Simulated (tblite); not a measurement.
C4H6F2N (charge +1): molecular dynamics (part 1 of 2)

The run: molecular dynamics of C4H6F2N, charge +1, SMILES CC[N+]#CC(F)F. Method and program: GFN2-xTB Langevin dynamics, gas phase (tblite 0.8.0).

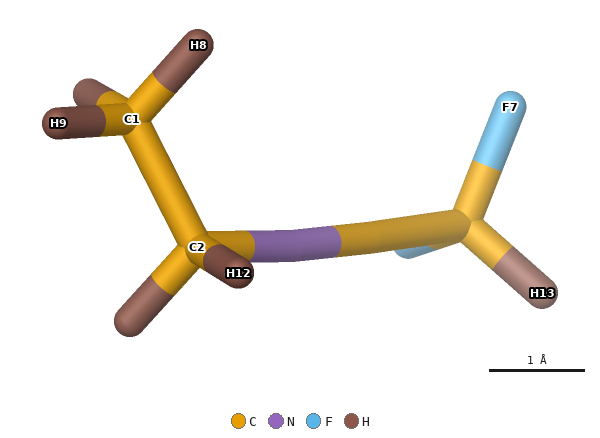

**Figure 1.** The input geometry (stick view, seen at a tilt; atoms are numbered from 1 in the order of the input). Bond lengths as drawn: C–C 1.47 to 1.53 Å, C–F 1.34 Å, C–H 1.09 to 1.11 Å and C–N 1.15 to 1.37 Å.

## Input
```
{"job": {"kind": "md", "xc": "GFN2-xTB", "basis": "xTB", "temperature": 600, "steps": 2000, "every": 50}, "charge": 1, "multiplicity": 1}
C      2.015711     0.293754     0.518475
C      1.268227    -0.391595    -0.628785
N     -0.084209    -0.256284    -0.472981
C     -1.203954    -0.099990    -0.276408
C     -2.628884     0.080968     0.046779
F     -2.997104    -0.873579     0.908211
F     -2.791323     1.276653     0.622833
H      1.795163     1.357101     0.551309
H      3.082082     0.168497     0.353417
H      1.760802    -0.153165     1.475337
H      1.491297    -1.465655    -0.652935
H      1.544881     0.043934    -1.596469
H     -3.257076     0.019847    -0.866510
```

The first line tells a small driver script what to run in tblite; the rest is the geometry in Å.

Launch command:
```bash
OMP_NUM_THREADS=1 python <driver script> task.json out
```

## What the program printed
```
t/fs     T/K      E/eV
    0.0   500.1   -639.37260
   25.0   459.4   -638.96414
   50.0   412.5   -638.92747
   75.0   410.9   -638.86921
  100.0   394.4   -638.71174
  125.0   551.6   -638.76769
  150.0   199.0   -638.27304
  175.0   505.0   -638.61103
  200.0   526.0   -638.64319
  225.0   589.8   -638.52560
  250.0   608.3   -638.61646
  275.0   501.0   -638.70994
  300.0   517.5   -638.85284
  325.0   553.7   -638.69705
  350.0   616.6   -638.69111
  375.0   442.0   -638.29900
  400.0   646.1   -638.52202
  425.0   747.3   -638.36504
  450.0   654.4   -638.63750
  475.0   611.1   -638.63334
  500.0   756.5   -638.36880
  525.0   857.1   -638.49233
  550.0   598.7   -638.06745
  575.0   999.2   -638.75804
  600.0   642.7   -638.33102
  625.0   624.3   -638.38582
  650.0   570.0   -638.52764
  675.0   761.5   -638.85260
  700.0   439.2   -638.23404
  725.0   679.7   -638.59895
  750.0   890.4   -638.58747
  775.0   553.2   -638.11396
  800.0   702.1   -638.39572
  825.0   554.8   -638.21725
  850.0   697.4   -638.92531
  875.0   419.3   -638.77180
  900.0   406.9   -638.64738
  925.0   619.3   -638.60542
  950.0   769.9   -638.71012
  975.0   483.3   -638.19154
 1000.0   484.6   -638.20868
```

## Trajectory as extended XYZ (Å, eV, eV/Å), 35 of the 41 frames kept, from step=0 to step=40
```
13
Properties=species:S:1:pos:R:3:forces:R:3 step=0 time_fs=0.0 energy=-639.37260 temperature=500.1
C     2.0157    0.2938    0.5185    0.0004   0.0010   0.0027
C     1.2682   -0.3916   -0.6288    0.0009  -0.0019  -0.0022
N    -0.0842   -0.2563   -0.4730   -0.0046  -0.0068   0.0048
C    -1.2040   -0.1000   -0.2764   -0.0013  -0.0022   0.0019
C    -2.6289    0.0810    0.0468    0.0029   0.0014  -0.0011
F    -2.9971   -0.8736    0.9082   -0.0016   0.0018  -0.0046
F    -2.7913    1.2767    0.6228    0.0011   0.0014  -0.0043
H     1.7952    1.3571    0.5513   -0.0021   0.0028  -0.0027
H     3.0821    0.1685    0.3534    0.0032  -0.0040  -0.0029
H     1.7608   -0.1532    1.4753   -0.0034  -0.0001   0.0040
H     1.4913   -1.4657   -0.6529    0.0074  -0.0025  -0.0010
H     1.5449    0.0439   -1.5965   -0.0031   0.0089  -0.0013
H    -3.2571    0.0198   -0.8665    0.0001   0.0002   0.0068
13
Properties=species:S:1:pos:R:3:forces:R:3 step=1 time_fs=25.0 energy=-638.96414 temperature=459.4
C     2.1235    0.0955    0.4618    1.2349  -0.7945   1.0443
C     1.2092   -0.3797   -0.6473   -0.0923  -0.6084  -0.0293
N    -0.1245   -0.0830   -0.3662    0.8808  -0.6279  -0.4622
C    -1.2483    0.0306   -0.1621    0.5256   0.0712  -0.7745
C    -2.6853    0.0621    0.0550   -0.3097   0.2011  -0.2013
F    -2.8804   -0.9383    0.9305   -0.5048   0.3413   0.5409
F    -3.0090    1.3018    0.5132   -0.2095  -1.1233  -0.0838
H     1.7501    1.0200    0.8000   -0.0502   1.3648   0.4348
H     3.1801    0.2374    0.0908   -1.2284  -0.3394   0.4743
H     2.1125   -0.5702    1.3839    0.1631   0.5453  -1.3422
H     1.3402   -1.4970   -0.6816   -0.4482   0.8033  -0.4517
H     1.5212    0.1244   -1.5914   -0.4953  -0.4313   0.3890
H    -3.3036   -0.2263   -0.8603    0.5341   0.5977   0.4617
13
Properties=species:S:1:pos:R:3:forces:R:3 step=2 time_fs=50.0 energy=-638.92747 temperature=412.5
C     2.1066   -0.0166    0.5670    0.6536   2.6605   0.4466
C     1.1549   -0.2483   -0.5511   -0.0979  -1.7425  -0.6497
N    -0.1720   -0.0670   -0.3424   -1.2736   0.6838   0.2943
C    -1.2876    0.2011   -0.1592    1.7989  -0.4156  -0.2832
C    -2.7187    0.1386    0.0545   -0.5153  -1.6810  -0.4297
F    -2.9131   -0.8823    0.9628    0.0390   0.7293  -0.1715
F    -3.2401    1.2581    0.4832   -0.2707   0.1308   0.0383
H     1.7140    0.8288    1.1600    0.6129  -0.0641  -0.1276
H     3.0698    0.2665    0.0805   -0.5837  -0.1953   0.7923
H     2.2522   -0.8001    1.2502    0.1130  -1.1670   0.5555
H     1.2871   -1.3226   -0.7439   -0.3187  -0.1856  -0.5184
H     1.5183    0.2807   -1.4154   -0.3363   0.4415  -0.6082
H    -3.1955   -0.2826   -0.9096    0.1789   0.8052   0.6613
13
Properties=species:S:1:pos:R:3:forces:R:3 step=4 time_fs=100.0 energy=-638.71174 temperature=394.4
C     1.9010   -0.1824    0.7749    0.3039  -2.4914  -2.1796
C     1.1184   -0.1647   -0.5804    0.8529   2.6296   0.8338
N    -0.2216   -0.0464   -0.4321    2.3948  -1.1303  -0.3889
C    -1.3187    0.1067   -0.2129   -2.4363   0.4583   0.1206
C    -2.7513    0.1373   -0.0211   -1.6683  -0.2832  -0.8835
F    -3.0199   -0.8502    0.8603   -0.1743   0.5031   0.3686
F    -3.2276    1.3539    0.3700    0.5196  -1.2345  -0.1219
H     1.7268    0.6094    1.3971   -0.4231   2.1670   1.1564
H     2.9974   -0.2881    0.5755   -1.0984  -0.0077   0.1651
H     1.4836   -1.0578    1.2472    0.5038  -0.4993   0.5528
H     1.5340   -0.8168   -1.2994   -0.2597  -1.5745  -0.4832
H     1.3183    0.7887   -1.0779    0.4819   0.6880  -0.1238
H    -3.3541   -0.2068   -0.9855    1.0031   0.7749   0.9834
13
Properties=species:S:1:pos:R:3:forces:R:3 step=5 time_fs=125.0 energy=-638.76769 temperature=551.6
C     1.8703   -0.2659    0.8819   -0.0542  -0.5507  -1.4295
C     1.1179   -0.0487   -0.4967    2.0173   0.5827  -0.9901
N    -0.2100    0.1219   -0.3931   -1.5265  -0.5354   0.2535
C    -1.3560    0.0389   -0.2154    2.1965   0.1176  -0.9198
C    -2.7844    0.0505   -0.1135   -1.7555  -0.4554  -1.3846
F    -3.1464   -0.8272    0.8152   -0.2656  -0.6367   0.1913
F    -3.1820    1.2370    0.3030   -0.3532   0.9797   0.0964
H     1.9010    0.6134    1.4900    0.1257   0.6758  -0.0454
H     2.8969   -0.5963    0.6086   -0.7510   0.2712   0.3909
H     1.3830   -1.0166    1.5064    0.0473  -0.1591  -0.4384
H     1.3652   -0.8226   -1.2749   -0.5243  -0.3340   0.9816
H     1.5627    0.7903   -1.1639   -0.5748  -0.2578   1.5152
H    -3.4045   -0.1920   -1.1568    1.4181   0.3022   1.7789
13
Properties=species:S:1:pos:R:3:forces:R:3 step=6 time_fs=150.0 energy=-638.27304 temperature=199.0
C     1.7518   -0.3013    0.9068   -1.8948   3.7107   1.6168
C     1.2258    0.0860   -0.5008    0.3342  -1.2342  -0.5211
N    -0.1463    0.1289   -0.3666   -2.8323   0.3498  -0.5626
C    -1.3246    0.0497   -0.2952    2.9858  -0.0537   0.3880
C    -2.7812   -0.0193   -0.0531   -1.3695   0.8057  -2.5207
F    -3.2259   -0.9617    0.7666    0.6007   0.3735  -0.0015
F    -3.2205    1.2209    0.3061    0.4153  -0.5384   0.5171
H     1.5352    0.6997    1.5871    0.7924  -2.1291  -1.4651
H     2.7875   -0.4324    0.8875    1.3167  -0.3703  -0.0135
H     1.2284   -1.0456    1.5043    0.0818  -0.3161  -0.8173
H     1.4375   -0.6881   -1.2784   -0.2969  -0.3962   0.5495
H     1.8407    0.8821   -1.0494   -1.3988   0.0606   1.3139
H    -3.3742   -0.1384   -1.1194    1.2653  -0.2623   1.5167
13
Properties=species:S:1:pos:R:3:forces:R:3 step=7 time_fs=175.0 energy=-638.61103 temperature=505.0
C     1.5783   -0.3268    0.8437    1.1097   0.1039   3.8139
C     1.0888    0.1518   -0.4372    0.6288   1.8191  -1.9516
N    -0.2699    0.1562   -0.4945    1.4546   0.3626  -0.1039
C    -1.3589    0.0253   -0.1814   -0.6570  -0.2912  -0.6130
C    -2.7900   -0.0193   -0.1096   -1.6177  -0.1375  -0.2078
F    -3.1783   -0.9795    0.7714    0.0590   0.2505  -0.9167
F    -3.1814    1.1461    0.4077   -0.3214   0.5847   0.2138
H     1.1747    0.3437    1.6847    0.8478  -0.5116  -1.0685
H     2.7155   -0.2084    0.8060   -1.5600  -0.5547   0.4291
H     1.2358   -1.3174    1.2358    0.6332   0.4920  -1.0359
H     1.4926   -0.3527   -1.2925   -0.0644  -1.1759  -0.6747
H     1.6157    1.1502   -0.6818   -1.3811  -0.4751   0.6005
H    -3.3310   -0.0713   -1.1701    0.8685  -0.4668   1.5151
13
Properties=species:S:1:pos:R:3:forces:R:3 step=8 time_fs=200.0 energy=-638.64319 temperature=526.0
C     1.4001   -0.2782    0.9271    3.3458  -2.0883  -1.8561
C     1.0648    0.2930   -0.4274   -1.7251   0.1221   1.2123
N    -0.2899    0.0260   -0.5142    3.2317   0.9728  -0.7507
C    -1.3764   -0.0773   -0.2518   -3.6892   0.0439   0.1945
C    -2.8177   -0.0458   -0.0491   -1.3827  -0.2099   0.4304
F    -3.1358   -1.0975    0.7847    0.0321   1.0484  -0.8919
F    -3.1772    1.1265    0.5531    0.5258  -0.7659  -0.0865
H     0.9437    0.0314    1.7608   -2.0944   1.8131   2.6312
H     2.4942   -0.1663    1.1657   -0.8108  -0.2006  -0.5557
H     1.1667   -1.3510    0.8486    0.4683   0.0775   0.1733
H     1.5455   -0.2021   -1.1944    1.2257  -1.3844  -1.6473
H     1.2037    1.3301   -0.6420    0.1005   1.0847   0.3546
H    -3.4548   -0.0435   -1.0102    0.7723  -0.5133   0.7917
13
Properties=species:S:1:pos:R:3:forces:R:3 step=9 time_fs=225.0 energy=-638.52560 temperature=589.8
C     1.4081   -0.2852    1.0575   -3.7707   0.0722  -1.3155
C     0.9745    0.3604   -0.3977   -0.8247  -0.3327   2.1039
N    -0.3674    0.0087   -0.5130    1.3236   0.1421  -0.1734
C    -1.4808   -0.1614   -0.3140   -0.5565  -0.3692  -0.4168
C    -2.9072   -0.2266   -0.0078   -1.2525   0.1592  -1.2588
F    -3.1423   -1.2635    0.8143   -0.1060   0.6685  -0.3084
F    -3.1699    0.9715    0.5735   -0.1342  -0.5167   0.2307
H     0.7315    0.0503    1.9316    0.5288  -0.5362  -1.7274
H     2.3074    0.0586    1.3366    3.3556   1.1951   0.5058
H     1.4299   -1.3704    0.9952   -0.1497   0.1235  -0.0689
H     1.6016    0.2029   -1.2938   -0.3565  -0.6265   0.6261
H     0.8616    1.4463   -0.2995    0.5255   0.2429   0.2090
H    -3.6423   -0.2675   -0.9775    1.4173  -0.2224   1.5938
13
Properties=species:S:1:pos:R:3:forces:R:3 step=11 time_fs=275.0 energy=-638.70994 temperature=501.0
C     1.4194   -0.2991    1.0518    1.7907  -0.0572   1.9023
C     0.7876    0.3978   -0.0802    0.2853   0.9630  -2.1956
N    -0.5384    0.0820   -0.2232    0.1603  -0.2153  -0.0751
C    -1.5887   -0.3381   -0.4358   -0.7688  -0.5382   0.7518
C    -3.0417   -0.5179   -0.0153    0.4964   2.2876  -1.8949
F    -3.2310   -1.5250    0.7670    0.0358  -0.1429   0.6005
F    -3.1016    0.7479    0.6116   -0.7417  -1.4018   0.0099
H     0.8655   -0.0042    1.9054   -0.5210   0.0468   1.2695
H     2.4999   -0.0009    1.3382   -1.6179  -0.3365  -1.1285
H     1.3676   -1.3730    0.9784    0.1496  -0.2776  -0.1897
H     1.2701    0.0607   -1.0134    0.0660   0.2175  -0.1389
H     0.8811    1.5094   -0.0433   -0.1303  -0.5305   0.1306
H    -3.7860   -0.5099   -0.8974    0.7956  -0.0148   0.9581
13
Properties=species:S:1:pos:R:3:forces:R:3 step=12 time_fs=300.0 energy=-638.85284 temperature=517.5
C     1.3644   -0.3561    1.0226    0.1675  -0.4368   0.1624
C     0.7154    0.4349   -0.1536    0.7659  -0.4705   1.0164
N    -0.5542   -0.0080   -0.1316    3.0886   1.3315  -0.5354
C    -1.5920   -0.4116   -0.1964   -4.4459  -0.9580  -0.6692
C    -3.0719   -0.5209   -0.0250    1.2532   0.2777  -0.1021
F    -3.2184   -1.5135    0.8041   -0.8489  -1.2366   1.0485
F    -3.3813    0.6256    0.6344   -0.3810  -0.4177  -0.8086
H     0.8208   -0.0980    1.9509    0.1644  -0.3625  -0.5123
H     2.4100   -0.1424    1.2478   -0.1147   0.3248  -0.5080
H     1.3255   -1.4510    0.8206   -0.1486   0.8157   0.2041
H     1.1251    0.3557   -1.1627    0.3167  -0.3177   0.1258
H     0.6207    1.4805    0.0941    0.3431   0.7194   0.1816
H    -3.5805   -0.7765   -0.9865   -0.1603   0.7306   0.3970
13
Properties=species:S:1:pos:R:3:forces:R:3 step=13 time_fs=325.0 energy=-638.69705 temperature=553.7
C     1.4395   -0.3993    1.0918   -2.2470   0.7635   1.5848
C     0.7760    0.3746   -0.0687    0.6308   0.6218  -0.8242
N    -0.5642    0.1429   -0.2410    1.1392  -0.1883   0.5614
C    -1.6353   -0.2342   -0.1154   -2.1896  -0.5072   0.6136
C    -3.1116   -0.5100    0.0939    1.1714  -1.7548   1.7115
F    -3.3261   -1.5981    1.0025    0.9590   1.4584  -0.9971
F    -3.6956    0.5196    0.6378   -0.1746   0.5390  -0.1447
H     1.1103   -0.0793    2.1905    0.2433  -0.8783  -2.4628
H     2.4422   -0.1745    1.0363    2.2761   0.7493  -0.0451
H     1.3982   -1.4560    0.8849   -0.5525  -0.3321   0.4162
H     1.3261    0.0836   -1.0072   -0.5534   0.1085   0.5136
H     0.8833    1.4929   -0.0289    0.0036  -0.7098   0.3207
H    -3.5369   -0.9160   -0.7951   -0.7063   0.1299  -1.2480
13
Properties=species:S:1:pos:R:3:forces:R:3 step=14 time_fs=350.0 energy=-638.69111 temperature=616.6
C     1.3670   -0.4054    1.0785    1.1512   1.6794  -0.2935
C     0.8554    0.3613   -0.1694   -2.1334   0.6849   0.2317
N    -0.6263    0.2238   -0.1488    0.1491  -0.2982   0.7493
C    -1.7287   -0.0751    0.1022    3.0324   0.4734  -0.6733
C    -3.0983   -0.5333    0.2137   -0.0941  -0.9516   1.0008
F    -3.2414   -1.5165    1.1579    0.5152   0.4530  -0.5941
F    -3.8973    0.4321    0.5448   -0.9320   1.5660   0.7225
H     0.8392    0.0017    2.0024    0.6759  -1.1064  -1.2138
H     2.4751   -0.1582    1.1931   -1.3282  -0.0006  -0.0903
H     1.3859   -1.4564    0.8473   -0.6255  -0.3333   0.6017
H     1.0935   -0.0089   -1.1906    0.2278  -0.0255   0.7466
H     1.1257    1.4733   -0.1266   -0.6157  -1.3000  -0.0035
H    -3.4766   -0.8839   -0.7278   -0.0225  -0.8411  -1.1840
13
Properties=species:S:1:pos:R:3:forces:R:3 step=15 time_fs=375.0 energy=-638.29900 temperature=442.0
C     1.3043   -0.4616    1.1031    2.5826   0.7664  -3.2832
C     0.7501    0.3009   -0.1579   -1.5317  -1.7707   0.9568
N    -0.6019    0.0596    0.0813   -3.6385   0.7917   0.2501
C    -1.7426   -0.1123    0.3684    5.6656   2.2849  -2.2434
C    -3.0870   -0.5302    0.3533   -1.4739  -0.2291  -0.7609
F    -3.0790   -1.4292    1.3001   -1.0800  -1.5251   1.8251
F    -4.0870    0.3493    0.4668    0.4729   0.4209   0.6887
H     0.8600   -0.0666    1.9456   -0.9403   0.0850   1.7277
H     2.3333   -0.0716    1.0631    0.1531  -0.6000   0.6213
H     1.3397   -1.5107    0.8896   -0.2939  -0.4422   0.6103
H     0.9053   -0.1279   -1.1710    0.4329   0.1270   0.6075
H     1.1416    1.3047   -0.0686   -0.7361   0.5059  -0.2675
H    -3.3591   -1.0364   -0.5836    0.3875  -0.4148  -0.7325
13
Properties=species:S:1:pos:R:3:forces:R:3 step=16 time_fs=400.0 energy=-638.52202 temperature=646.1
C     1.5316   -0.5636    1.1864   -3.6727   0.7836  -0.5331
C     0.6422    0.1820    0.0815   -0.2510  -0.2253   0.4990
N    -0.7309   -0.0287    0.0908   -2.2669   0.4836   1.7257
C    -1.8877   -0.0078    0.3595    4.2204  -0.6040  -1.5026
C    -3.1792   -0.6465    0.4073   -1.6990   2.1006   1.1374
F    -3.1497   -1.4753    1.4427   -0.3720   0.0208   0.3698
F    -4.1967    0.3315    0.5164    1.2152  -1.2120   0.4044
H     1.6161    0.0792    2.0669   -0.5065  -0.7568   0.0855
H     2.4664   -0.6920    0.8138    2.7073  -0.1101  -1.2651
H     1.0921   -1.5724    1.2134    0.1296   0.4839   1.0077
H     0.9384   -0.1916   -0.8852    0.3185  -0.1947  -0.5954
H     0.7932    1.2654    0.0825    0.1557   0.0883   0.1293
H    -3.4894   -1.1762   -0.4564    0.0216  -0.8580  -1.4626
13
Properties=species:S:1:pos:R:3:forces:R:3 step=18 time_fs=450.0 energy=-638.63750 temperature=654.4
C     1.3277   -0.8654    1.3283    2.5009   0.3475   1.7718
C     0.6633   -0.0027    0.3320   -0.2510  -0.0439  -1.9802
N    -0.6891   -0.1247    0.4694   -0.3405   0.0456  -0.6017
C    -1.8128   -0.3404    0.3801   -1.0723   1.0019   0.0835
C    -3.2827   -0.6247    0.5058    0.7782  -0.6069  -0.2707
F    -3.3151   -1.3262    1.6366   -0.1698  -1.0965   0.3877
F    -4.1581    0.3341    0.6971    0.3677   0.9466  -0.4740
H     1.5653   -0.1738    2.2131   -0.2717  -1.7001  -0.7487
H     2.3165   -1.3037    0.9262   -1.5439   0.7489   0.7513
H     0.6338   -1.6675    1.5219    0.3417  -0.3797   0.7219
H     0.9544   -0.5077   -0.6307   -0.4654   1.0527   0.0897
H     0.8678    1.0740    0.3870    0.3048  -0.1951  -0.2295
H    -3.5469   -1.1967   -0.4243   -0.1789  -0.1210   0.4990
13
Properties=species:S:1:pos:R:3:forces:R:3 step=19 time_fs=475.0 energy=-638.63334 temperature=611.1
C     1.3282   -0.9696    1.5784   -1.5517   0.3029  -2.2077
C     0.6931   -0.1613    0.3323    0.4446  -0.1634  -0.2409
N    -0.7043   -0.1263    0.3060   -1.5733  -0.3264   1.0638
C    -1.8629   -0.1779    0.5226    4.2780  -0.2433  -0.6017
C    -3.2716   -0.5905    0.6463    2.2657  -0.6741  -1.9142
F    -3.3036   -1.4471    1.6557   -0.9328   0.3599   0.6654
F    -3.9549    0.5061    0.5787   -1.8604   0.7312   0.9593
H     1.2348   -0.3242    2.3959    0.0055   0.6462   1.3423
H     2.3468   -1.1051    1.3006    0.6752  -0.1903  -0.0130
H     0.8484   -1.9281    1.7881    0.0483   0.2630  -0.2749
H     1.0657   -0.5983   -0.6638   -0.6662   0.4596   1.2352
H     1.1071    0.8960    0.4014   -0.6196  -1.0167  -0.1491
H    -3.4002   -1.1640   -0.3119   -0.5132  -0.1484   0.1354
13
Properties=species:S:1:pos:R:3:forces:R:3 step=20 time_fs=500.0 energy=-638.36880 temperature=756.5
C     1.2445   -0.9320    1.6466   -4.0914   0.7963   0.3344
C     0.7584   -0.2471    0.2178    0.7861  -1.3531   0.7419
N    -0.5740   -0.2391    0.2632   -5.4325   0.3978   0.8513
C    -1.7516   -0.2856    0.4351    4.4539   0.6048  -0.4974
C    -3.1687   -0.5558    0.5149   -0.9124  -0.9122   1.6905
F    -3.4033   -1.3201    1.6861    0.5913   0.4114  -1.4225
F    -3.9926    0.4865    0.7043    0.7997  -0.4376  -0.9044
H     0.9937   -0.1737    2.4769    0.7774  -0.9867  -1.3480
H     2.2390   -1.1009    1.4775    2.2482  -0.4918   0.1685
H     0.6566   -1.8952    2.0040    1.1943   1.7849  -1.3353
H     0.9470   -0.8130   -0.7413    0.5617   0.0609   0.9732
H     1.2196    0.7532    0.0926   -0.3353  -0.3679   0.3145
H    -3.3516   -1.2193   -0.3820   -0.6409   0.4933   0.4333
```

Cost: the tblite run behind this (13 atoms in its input) took 25 s of wall time on one thread of Intel Xeon at 2.5 GHz, with a peak memory of 0.18 GiB. The host was shared, so the time is rough.
